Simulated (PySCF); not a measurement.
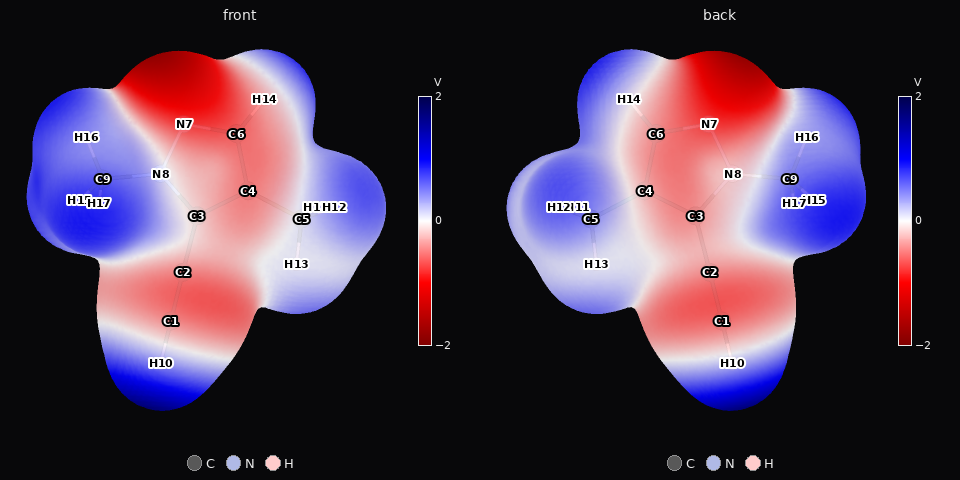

The picture shows: C7H8N2 (SMILES C#Cc1c(C)cnn1C). The electrostatic potential painted on the density surface at 0.002 e/bohr³, seen from the front and from behind; the colour scale runs from red (negative) to blue (positive).

Geometry: GFN2-xTB.

These are results of PBE0/def2-SVPD, SCF density, gas phase in PySCF 2.14.0, not measurements.

```xyz
17

C     0.6471    2.7686    0.0427
C     0.3941    1.5941    0.0243
C     0.0851    0.2276    0.0042
C    -1.1468   -0.4192   -0.0411
C    -2.4983    0.2013   -0.0821
C    -0.8097   -1.7791   -0.0380
N     0.5004   -1.9533    0.0051
N     1.0369   -0.7433    0.0308
C     2.4570   -0.5605    0.0736
H     0.8647    3.7942    0.0598
H    -3.0337   -0.1092   -0.9792
H    -3.0863   -0.1074    0.7821
H    -2.4129    1.2859   -0.0803
H    -1.4672   -2.6254   -0.0655
H     2.8061   -0.0451   -0.8241
H     2.9151   -1.5457    0.1300
H     2.7416    0.0285    0.9479
```

Which sites attract a positive test charge, and which a negative one?

A positive charge is drawn to the negative regions and a negative charge to the positive ones. The most negative region (about −1.7 V) lies over N7, the most positive (about +1.6 V) over H10. N7 is a likely acceptor of a hydrogen bond.

How polar is the molecule by this calculation?

Its dipole moment is 1.67 D.

Run time: the TDDFT PBE0/def2-SVPD run behind this (17 atoms in its input) needed 59 s of wall time on one thread of Arm Neoverse V1, with a peak memory of 0.96 GiB. The host was shared with other jobs, which can slow a run.
